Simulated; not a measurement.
**GeNH₅: nudged elastic band**

The run: nudged elastic band of GeNH₅, SMILES [NH2][GeH3]. Method and program: RKS B3LYP/def2-SVP.

One setting was made poor on purpose. It belongs to a series of runs on one base structure; here: band between the two ends. Figures and captions count atoms from 1; the log counts them from 0 in places.

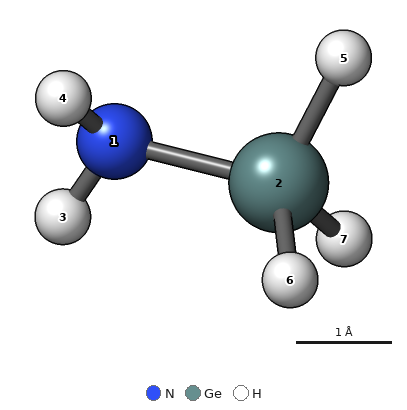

**Figure 1.** The structure as given in the input (ball-and-stick view, seen at a tilt; atoms are numbered from 1 in the order of the input). Sticks mark near contacts.

## Input file
```yaml
crystal:
  periodic: [false, false, false]
  atoms:
    - { symbol: "N", position_ang: [-0.107191, -1.16785, -0.098681] }
    - { symbol: Ge, position_ang: [0.156461, 0.664094, -0.108048] }
    - { symbol: H, position_ang: [0.365627, -1.649031, 0.66533] }
    - { symbol: H, position_ang: [-1.088913, -1.441187, -0.078339] }
    - { symbol: H, position_ang: [-0.576291, 1.21225, -1.348597] }
    - { symbol: H, position_ang: [-0.364037, 1.416702, 1.148403] }
    - { symbol: H, position_ang: [1.675744, 0.897122, -0.225768] }
basis:
  gaussian: { orbitals: def2-SVP }
hamiltonian:
  xc: b3lyp
neb:
  order_check: false
  images: 7
  f_tol: 0.5
  max_iterations: 60
  initial_path: idpp
  final_atoms:
    - { symbol: "N", position_ang: [-0.46544546, -1.07248996, 0.0888255] }
    - { symbol: Ge, position_ang: [0.12319721, 0.67279753, -0.09310816] }
    - { symbol: H, position_ang: [-0.07621347, -1.70983534, -0.60502838] }
    - { symbol: H, position_ang: [-0.29330499, -1.47123466, 1.01119625] }
    - { symbol: H, position_ang: [-0.27308288, 1.13455999, -1.50959942] }
    - { symbol: H, position_ang: [-0.60811899, 1.50179295, 0.98144108] }
    - { symbol: H, position_ang: [1.65436858, 0.87650949, 0.08057314] }
```

Hardware: 1 thread of Intel Xeon (Sapphire Rapids), 192 GiB of memory available, shared host.

Launched with:
```bash
dft run input.yaml --threads 1 --pin off --max-ram 2048MiB --backend cpu --events-out ev --progress --plain --runs-dir out
```

## The program's output
```
Engine: dft, x86_64-unknown-linux-gnu
Functional definition: B3LYP
  parameter a0 = 0.2
  parameter ax = 0.72
  parameter ac = 0.81
  exchange = (1 - a0 - ax)*slater_x + ax*b88_x + a0*exact_x
  correlation = (1 - ac)*vwn_rpa_c + ac*lyp_c
774 factors; integrals over basis functions are off by at most 3.7e-4 eV
mean field evaluation 1: about -58076.8432 eV, gradient 5.5e1 eV
mean field evaluation 2: about -58063.0899 eV, gradient 9.1e1 eV
mean field evaluation 4: about -58082.6846 eV, gradient 2.2e0 eV
mean field evaluation 8: about -58082.6993 eV, gradient 2.1e-2 eV
mean field -58082.69926857 eV, -2134.4998282522 hartree, gradient 9.0e-6 eV, S^2 0.000000; 0 other end points of the search recorded, 0 dependent functions left out
the calculation of the forces begins
reference -58082.69949933 eV, -2134.4998367328 hartree; 22, 22 occupied and 49, 49 virtual orbitals, 774 factors
774 factors; integrals over basis functions are off by at most 7.1e-4 eV
mean field evaluation 16: about -58063.0822 eV, gradient 9.1e1 eV
mean field -58082.69919569 eV, -2134.4998255740 hartree, gradient 1.0e-5 eV, S^2 0.000000; 0 other end points of the search recorded, 0 dependent functions left out
[... from here on the field's lines of each further geometry are left out, up to the last ...]
NEB iter   1: max|band force component| = 6.868e-1 eV/Å  barrier→ = 0.0905 eV  barrier← = 0.0904 eV  Δτ_max = 0.1402 Å  (204 SCF iters)
the calculation of the forces begins
reference -58082.69107657 eV, -2134.4995272019 hartree; 22, 22 occupied and 49, 49 virtual orbitals, 774 factors
774 factors; integrals over basis functions are off by at most 3.7e-4 eV
mean field evaluation 256: about -58082.6452 eV, gradient 6.8e-3 eV
mean field -58082.64521849 eV, -2134.4978419487 hartree, gradient 4.4e-5 eV, S^2 0.000000; 1 other end points of the search recorded, 0 dependent functions left out
the calculation of the forces begins
reference -58082.64544765 eV, -2134.4978503701 hartree; 22, 22 occupied and 49, 49 virtual orbitals, 774 factors
NEB iter   2: max|band force component| = 3.195e-1 eV/Å  barrier→ = 0.0541 eV  barrier← = 0.0540 eV  CI = image 4  Δτ_max = 0.0000 Å  (327 SCF iters)
```

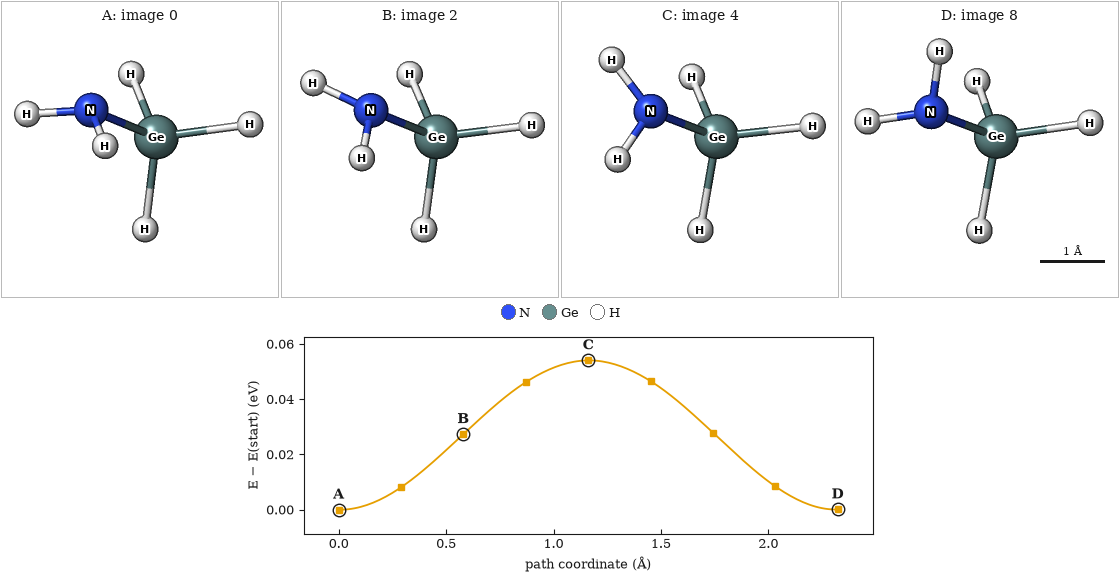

**Figure 2.** Images of the last band (counted from 0; ball-and-stick, seen at a tilt) above the energy along the path; the line is a cubic interpolation that uses the forces. The highest image is number 4, 0.054 eV above the start and 0.054 eV above the end (the climbing image); start and end have the same energy. The path is 2.32 Å long. The band converged in 2 iterations.

```
Total energy: -58082.64544765 eV, -2134.4978503701 hartree
Atom 0 at    -0.305929    -1.117310    -0.034682 Å, force    -0.091736    -0.287491    -0.025028 eV/Å
Atom 1 at     0.132251     0.667515    -0.152915 Å, force     0.088916     0.060872     0.170240 eV/Å
Atom 2 at     0.453938    -1.791107     0.022272 Å, force     0.079882     0.144731    -0.069118 eV/Å
Atom 3 at    -1.014448    -1.388802     0.642790 Å, force    -0.031276     0.172511    -0.023659 eV/Å
Atom 4 at    -0.279237     1.286839    -1.506648 Å, force    -0.031806    -0.082813    -0.027426 eV/Å
Atom 5 at    -0.586807     1.446262     0.973204 Å, force    -0.021380     0.000156    -0.004248 eV/Å
Atom 6 at     1.661633     0.828704     0.010279 Å, force     0.007401    -0.007966    -0.020760 eV/Å
Dipole moment:     0.046020    -0.138030     0.197614 e Å
this run last wrote the band of iteration 2 to [file]
```

## The last band as extended XYZ (Å, eV, eV/Å)
```
7
Properties=species:S:1:pos:R:3:forces:R:3 image=0 energy=-58082.69927
N    -0.1072   -1.1679   -0.0987   -0.0032  -0.0007  -0.0021
Ge    0.1565    0.6641   -0.1080    0.0031   0.0113  -0.0013
H     0.3656   -1.6490    0.6653    0.0012  -0.0019   0.0027
H    -1.0889   -1.4412   -0.0783   -0.0011  -0.0038   0.0020
H    -0.5763    1.2123   -1.3486    0.0011   0.0004   0.0002
H    -0.3640    1.4167    1.1484   -0.0007  -0.0044  -0.0012
H     1.6757    0.8971   -0.2258   -0.0004  -0.0008  -0.0003
7
Properties=species:S:1:pos:R:3:forces:R:3 image=1 energy=-58082.69119
N    -0.1541   -1.1535   -0.0992   -0.1231  -0.1789  -0.0025
Ge    0.1398    0.6688   -0.1184    0.0712   0.0486   0.0443
H     0.4497   -1.6907    0.5208    0.0695   0.1124   0.0180
H    -1.1137   -1.4359    0.0966   -0.0109   0.0457  -0.0624
H    -0.5075    1.2511   -1.3914   -0.0107  -0.0310  -0.0001
H    -0.4228    1.4423    1.1055   -0.0012  -0.0105   0.0177
H     1.6699    0.8500   -0.1596    0.0052   0.0137  -0.0150
7
Properties=species:S:1:pos:R:3:forces:R:3 image=2 energy=-58082.67194
N    -0.2044   -1.1416   -0.0825   -0.1789  -0.2492  -0.0169
Ge    0.1298    0.6699   -0.1321    0.1172   0.0666   0.0949
H     0.4968   -1.7301    0.3620    0.1094   0.1680   0.0143
H    -1.1127   -1.4234    0.2820   -0.0309   0.0749  -0.0770
H    -0.4321    1.2806   -1.4334   -0.0223  -0.0594  -0.0084
H    -0.4800    1.4541    1.0599   -0.0035  -0.0129   0.0201
H     1.6640    0.8225   -0.1016    0.0090   0.0120  -0.0271
7
Properties=species:S:1:pos:R:3:forces:R:3 image=3 energy=-58082.65312
N    -0.2548   -1.1302   -0.0591   -0.1669  -0.2806  -0.0035
Ge    0.1277    0.6692   -0.1451    0.1211   0.0641   0.1383
H     0.4987   -1.7651    0.1933    0.1095   0.1779  -0.0262
H    -1.0806   -1.4059    0.4685   -0.0316   0.1213  -0.0671
H    -0.3550    1.2941   -1.4722   -0.0294  -0.0752  -0.0208
H    -0.5358    1.4526    1.0154   -0.0119  -0.0096   0.0098
H     1.6612    0.8174   -0.0465    0.0092   0.0022  -0.0305
7
Properties=species:S:1:pos:R:3:forces:R:3 image=4 energy=-58082.64522
N    -0.3059   -1.1173   -0.0347   -0.0917  -0.2875  -0.0250
Ge    0.1323    0.6675   -0.1529    0.0889   0.0609   0.1702
H     0.4539   -1.7911    0.0223    0.0799   0.1447  -0.0691
H    -1.0144   -1.3888    0.6428   -0.0313   0.1725  -0.0237
H    -0.2792    1.2868   -1.5066   -0.0318  -0.0828  -0.0274
H    -0.5868    1.4463    0.9732   -0.0214   0.0002  -0.0042
H     1.6616    0.8287    0.0103    0.0074  -0.0080  -0.0208
7
Properties=species:S:1:pos:R:3:forces:R:3 image=5 energy=-58082.65275
N    -0.3582   -1.1020   -0.0148   -0.0296  -0.3171  -0.0592
Ge    0.1408    0.6655   -0.1513    0.0490   0.0837   0.1684
H     0.3687   -1.8029   -0.1429    0.0285   0.1063  -0.0915
H    -0.9141   -1.3776    0.7913   -0.0047   0.2071   0.0195
H    -0.2081    1.2541   -1.5356   -0.0253  -0.0763  -0.0224
H    -0.6305    1.4464    0.9344   -0.0250   0.0115  -0.0122
H     1.6628    0.8487    0.0732    0.0071  -0.0153  -0.0027
7
Properties=species:S:1:pos:R:3:forces:R:3 image=6 energy=-58082.67142
N    -0.4090   -1.0858    0.0051   -0.0150  -0.2927  -0.0827
Ge    0.1486    0.6645   -0.1412    0.0219   0.0934   0.1341
H     0.2548   -1.7981   -0.2937   -0.0008   0.0669  -0.0894
H    -0.7837   -1.3783    0.9050    0.0189   0.1914   0.0500
H    -0.1424    1.2015   -1.5586   -0.0142  -0.0614  -0.0115
H    -0.6678    1.4620    0.8959   -0.0187   0.0192  -0.0120
H     1.6609    0.8664    0.1418    0.0080  -0.0168   0.0116
7
Properties=species:S:1:pos:R:3:forces:R:3 image=7 energy=-58082.69084
N    -0.4555   -1.0713    0.0298   -0.0061  -0.2080  -0.0481
Ge    0.1515    0.6651   -0.1247    0.0063   0.0681   0.0691
H     0.1251   -1.7757   -0.4238   -0.0169   0.0460  -0.0594
H    -0.6312   -1.3928    0.9803    0.0214   0.1240   0.0359
H    -0.0824    1.1345   -1.5752   -0.0032  -0.0328  -0.0029
H    -0.6990    1.4992    0.8534   -0.0078   0.0165  -0.0066
H     1.6529    0.8732    0.2146    0.0063  -0.0138   0.0120
7
Properties=species:S:1:pos:R:3:forces:R:3 image=8 energy=-58082.69920
N    -0.4959   -1.0569    0.1034    0.0002  -0.0021  -0.0091
Ge    0.1432    0.6675   -0.1051    0.0139   0.0068   0.0111
H    -0.1152   -1.7187   -0.5720   -0.0040  -0.0095   0.0120
H    -0.3473   -1.4413    1.0359    0.0021  -0.0009  -0.0130
H    -0.2211    1.1110   -1.5360   -0.0099   0.0001   0.0067
H    -0.5793    1.5380    0.9423   -0.0005   0.0058  -0.0102
H     1.6770    0.8327    0.0858   -0.0018  -0.0003   0.0024
```

## Summary

| quantity | value |
| --- | --- |
| outcome | converged |
| highest image above the start | 0.054 eV |
| highest image above the end | 0.054 eV |
| wall time | 56 s |
| peak memory | 0.24 GiB |

A deliberately poor setting: loose force. Whether the highest image is a saddle point, and of what order, was not checked.
